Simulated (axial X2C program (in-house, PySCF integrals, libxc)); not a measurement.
**Relativistic diatomic calculation for RaH⁻**

RaH⁻, single determinant with M_S = 0 and |Λ| = 0. Computed at this level: PBE0, spin-free X2C-1e, Ra dyall-acv3z, H dyall-av3z (cores contracted) (axial X2C program (in-house, PySCF integrals, libxc)).

## Input
```
{"zs": [88, 1], "q": -1, "bas": ["dyall-acv3z", "dyall-av3z"], "levels": ["PBE0", "HF", "PBE50"], "cc": true, "r0": 2.33, "thr": -2.0, "nmax": 90, "npts": 10, "nst": 2, "ntry": 6}
```

The line is the task of a batch: nuclear charges, charge, bases, the levels to run, a first guess of the distance and further settings. This report covers PBE0 without spin-orbit coupling. The log is that of the reference distance 2.435 Å, started from orbitals converged before.

The run was one of a batch that the task file lists, launched with:
```bash
python <driver script> task.json out
```

## Log
```
spin-free X2C-1e  PBE0
basis functions 221  fitting functions 1134  grid points 5068
iter        total energy     max residual
   1     -24982.159168792     6.33e-05
   2     -24982.159168971     4.82e-05
   3     -24982.159169133     5.74e-05
   4     -24982.159169176     1.08e-05
   5     -24982.159169187     1.72e-05
   6     -24982.159169190     9.24e-06
converged
one-electron -34044.46149113  Coulomb 9491.22294631  exact exchange -110.33490220  xc functional -337.70999098  nuclear repulsion 19.12426881
```

## The points of the curve

| R (Å) | E (hartree) | dipole (D; origin at the first atom, positive when the second is positive) | highest filled (eV) | lowest empty (eV) |
| --- | --- | --- | --- | --- |
| 2.289 | −24982.157531 | 1.18 | 0.28 | 1.28 |
| 2.362 | −24982.158746 | 0.86 | 0.26 | 1.29 |
| 2.435 | −24982.159169 | 0.50 | 0.24 | 1.29 |
| 2.520 | −24982.158868 | 0.05 | 0.21 | 1.30 |
| 2.606 | −24982.157903 | −0.43 | 0.19 | 1.31 |

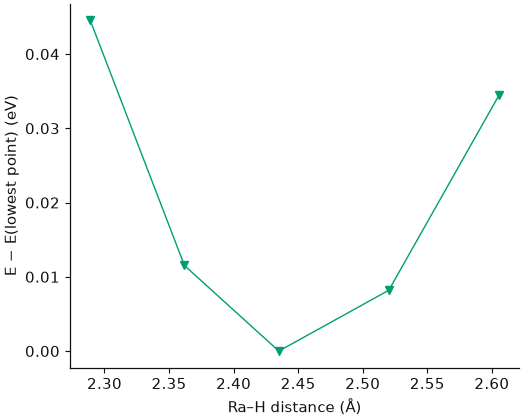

*Energy at 5 bond lengths, for one set of occupations held fixed; the line joins the points.*

A polynomial of degree 3 through 5 points gives rₑ = 2.445 Å, ωₑ = 921.0 cm⁻¹ and Bₑ = 2.812 cm⁻¹. The minimum lies 1.85 eV below Ra + H⁻, each computed as one determinant at the same level.

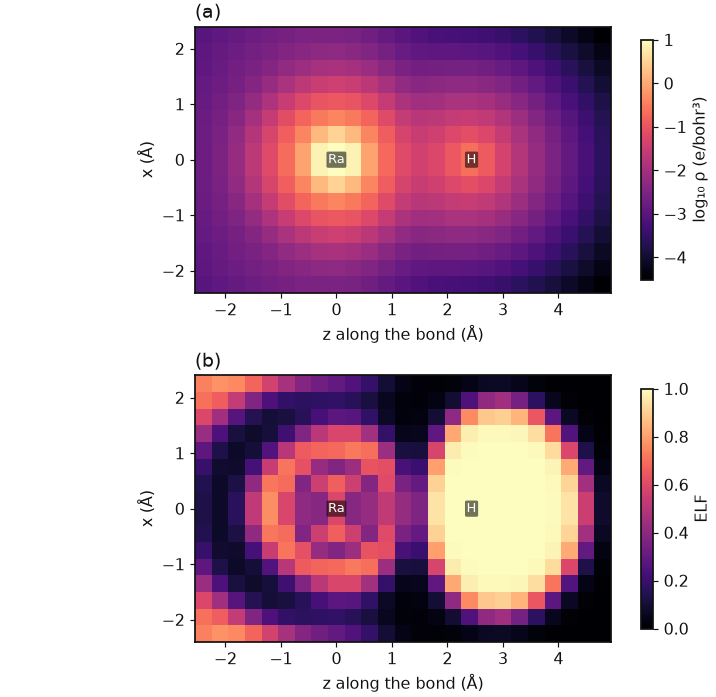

*(a) electron density on a logarithmic scale; (b) electron localisation function, in a plane that holds the axis, at 2.44 Å, on points 0.3 Å apart (one half computed, the other mirrored); the structure near the nuclei is finer than these points.*

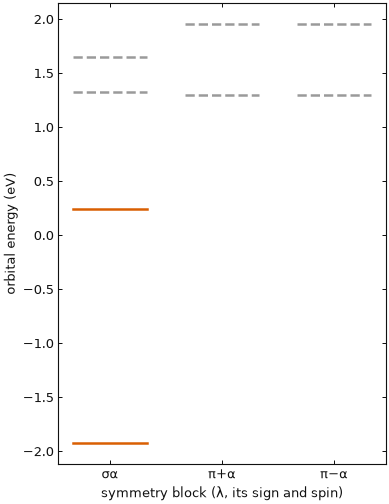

*Orbital energies near the frontier at 2.44 Å, filled (solid) and empty (dashed); a label such as π−α means λ = −1 and α spin, and the β levels equal the α ones.*

The highest filled orbital (σα; 58 % Ra s, 20 % Ra p) lies at 0.24 eV, the lowest empty one (π−α; 100 % Ra p) at 1.29 eV. A filled level above zero is held only by the finite basis .

## Key numbers

- outcome: converged; a filled level lies above zero
- bond length rₑ: 2.445 Å
- ωₑ: 921.0 cm⁻¹
- energy at the minimum: −24982.15917 hartree
- depth below the fragments: 1.85 eV
- hardware: 1 thread of INTEL XEON PLATINUM @ 2.10GHz (Emerald Rapids), 24 GiB of memory available, shared host
- wall time: 6.2 s
- peak memory: 0.8 GiB

## Remarks

The highest filled level (PBE0, up to 0.28 eV) lies above zero. That is common for anions, where the functional's self-interaction leaves the outer electrons unbound; only the finite basis holds them, so such levels depend on it. To bear in mind: 5 of the 10 points asked for were kept.
